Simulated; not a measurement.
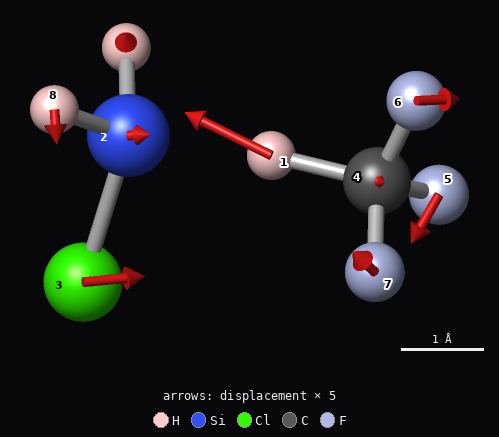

A saddle-point search of CH₃ClF₃Si (multiplicity 2) (coarse preliminary run). The starting structure is drawn; red arrows show the displacements, 5 times their true length. The two geometries are superimposed by the best rigid fit.

Style: ball-and-stick. Shown at a tilt.

The reaction that was planned forms H1–C4 and breaks H1–Si2 (atoms numbered from 1 in input order).

These are results of an electronic-structure code, UKS PBE0-D4/def2-SVP, not measurements.

Input
```yaml
crystal:
  periodic: [false, false, false]
  atoms:
    - {symbol: H, position_ang: [-0.094173, 0.222558, 0.161091]}
    - {symbol: Si, position_ang: [0.672929, -1.486654, 0.082542]}
    - {symbol: Cl, position_ang: [0.842855, -1.940715, -1.926923]}
    - {symbol: C, position_ang: [-0.671006, 1.491017, 0.076849]}
    - {symbol: F, position_ang: [-1.899204, 1.375701, -0.394477]}
    - {symbol: F, position_ang: [-0.703901, 2.042282, 1.277474]}
    - {symbol: F, position_ang: [0.050482, 2.238590, -0.737637]}
    - {symbol: H, position_ang: [2.027953, -1.466424, 0.711701]}
    - {symbol: H, position_ang: [-0.226036, -2.476355, 0.749379]}
basis:
  gaussian: {orbitals: def2-SVP}
magnetization: {spin_polarized: true, initial_magnetization: 1}
hamiltonian: {xc: pbe0, dispersion: d4}
saddle:
  f_tol: 0.03
  max_steps: 150
  mode_guess:
    - [-0.8223, 1.8202, -0.0185]
    - [0.4091, -0.9115, -0.0419]
    - [0.0000, 0.0000, 0.0000]
    - [0.4132, -0.9086, 0.0603]
    - [0.0000, 0.0000, 0.0000]
    - [0.0000, 0.0000, 0.0000]
    - [0.0000, 0.0000, 0.0000]
    - [0.0000, 0.0000, 0.0000]
    - [0.0000, 0.0000, 0.0000]
```

Atoms of which element are displaced furthest, and by how much?

Answer. Hydrogen: up to 0.24 Å, against 0.16 Å for chlorine.

What happened in the run?

Answer. The atom that moves furthest after the best rigid fit is H1 (0.24 Å). By element the largest moves are H 0.24 Å, Cl 0.16 Å, F 0.14 Å, Si 0.06 Å, C 0.02 Å. Some distances before and after: H1–Si2 1.875 → 1.591 Å, H1–C4 1.396 → 1.652 Å, C4–F5 1.321 → 1.315 Å. The search converged after 17 steps with a largest force component of 0.0038 eV/Å and a curvature of −3.24 eV/Å² along the mode that it followed. The run took about 70 s of wall time on a shared GPU.

Hardware: one NVIDIA H100 GPU, with 2 threads (processor not recorded). The GPU was shared, and the program was a development build.
